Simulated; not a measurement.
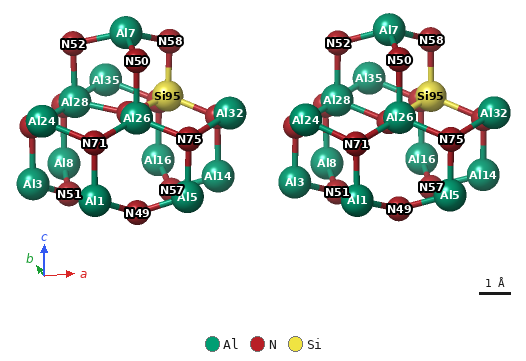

Two geometries of a defect cell of composition Al₄₆N₄₈Si (cell charge −2), drawn at one scale. One is the start of a relaxation, the other its converged end. A ball-and-stick model of the atoms within 4.2 Å of the atom that moves most (axes of the cell of the calculation (origin shifted)), seen slightly off an axis.

Method: DFT, PBEsol, PAW, plane waves. (plane-wave cutoff 420 eV; k-point mesh 1 × 1 × 1; mesh shifted by (0.25, 0.25, 0.25); collinear spin; atoms relaxed in a fixed cell; force threshold 0.03 eV/Å; at most 80 steps)

### Which one is relaxed?

The left one is the relaxed one. An N atom moves most: 0.29 Å roughly along [1 0 2]. By element the largest moves are N 0.29 Å, Al 0.10 Å, Si 0.02 Å. The cell doesn't change. Near-neighbour distances that change, for instance: N–Si 1.880 → 1.692 Å, N–Si 1.910 → 1.795 Å, Al–N 1.872 → 1.976 Å, Al–N 1.884 → 1.782 Å. Among the angles between lasting bonds that change: N–Al–N 109.2° → 118.3°, Al–N–Si 110.6° → 119.6°, N–Al–N 110.9° → 118.4°. After 5 geometry steps the energy has fallen by 3.950 eV per cell of the calculation. Largest force component: 2.9 eV/Å at the start, 0.0077 eV/Å at the end. The program noted that the starting moments weren't kept. The run took 4.8 s on 1 × NVIDIA GB200 with 8 threads of Arm Neoverse-V2, peak memory 2 GiB.

Limits of the set-up: the cell is charged, on a uniform background, and energies carry no finite-size correction.
